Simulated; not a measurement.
## Run report: C2HClFIn (charge +1), single-point calculation

The run: single-point calculation of C2HClFIn, charge +1, multiplicity 2. Method and program: r2SCAN/def2-SVP, UKS, core potentials def2-SVP.

The geometry was optimised with PBE0/def2-SVP.

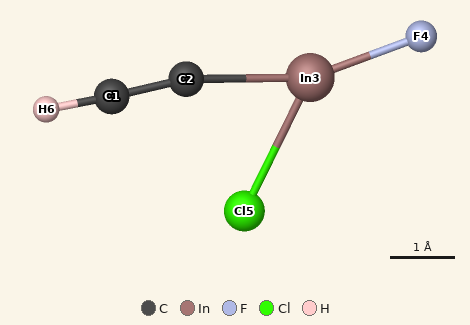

*The structure (ball-and-stick view, seen at a tilt; atoms are numbered from 1 in the order of the input). Sticks mark near contacts.*

Bond lengths as drawn: Cl–In 2.45 Å, C–C 1.24 Å, C–H 1.09 Å, C–In 2.07 Å and F–In 1.89 Å.

The input
```yaml
crystal:
  periodic: [false, false, false]
  atoms:
    - symbol: C
      position_ang: [1.076155, 0.584411, 1.355610]
    - symbol: C
      position_ang: [0.285346, -0.083978, 0.674547]
    - symbol: In
      position_ang: [-0.964999, -0.848626, -0.788326]
    - symbol: F
      position_ang: [-2.179702, -2.038610, -1.620293]
    - symbol: Cl
      position_ang: [0.018242, 1.246451, -1.605024]
    - symbol: H
      position_ang: [1.765058, 1.140351, 1.983586]
basis:
  gaussian: {orbitals: def2-SVP}
hamiltonian: {xc: r2scan}
total_charge: 1
magnetization: {spin_polarized: true, initial_magnetization: 1}
```

Command:
```bash
dft run input.yaml --threads 1 --pin off --max-ram 3480MiB --events-out events.jsonl --progress --plain --runs-dir runs
```

Output
```
Functional definition: r2SCAN
  name "r2SCAN"
  parameter k0 = 0.174
  parameter k1 = 0.065
  parameter a1 = 4.9479
  exchange = r2scan_x(k0 = k0, k1 = k1, a1 = a1)
  correlation = r2scan_c
1033 factors; their error is unknown
mean field evaluation 1: about -22468.0618 eV, gradient 5.8e1 eV
mean field evaluation 2: about -22303.0520 eV, gradient 1.8e2 eV
mean field evaluation 4: about -22478.8355 eV, gradient 2.8e1 eV
mean field evaluation 8: about -22484.0287 eV, gradient 7.6e-1 eV
mean field evaluation 16: about -22484.0009 eV, gradient 4.3e-3 eV
mean field evaluation 32: about -22483.9154 eV, gradient 3.4e0 eV
mean field -22484.00095009 eV, -826.2717947126 hartree, gradient 3.6e-5 eV, S^2 0.758477; 1 other end points of the search recorded, 0 dependent functions left out
reference -22484.00096929 eV, -826.2717954183 hartree; 30, 29 occupied and 61, 62 virtual orbitals, 1033 factors
Total energy: -22484.00096929 eV, -826.2717954183 hartree
```

Summary

```tsv
quantity	value
outcome	converged
total energy	−826.271795 hartree
basis functions	91
⟨S²⟩	0.758
SCF solution under orbital rotations	stable
hardware	1 thread of Arm Neoverse V2, 112 GiB of memory available, shared host
wall time	19 s
peak memory	0.2 GiB
```
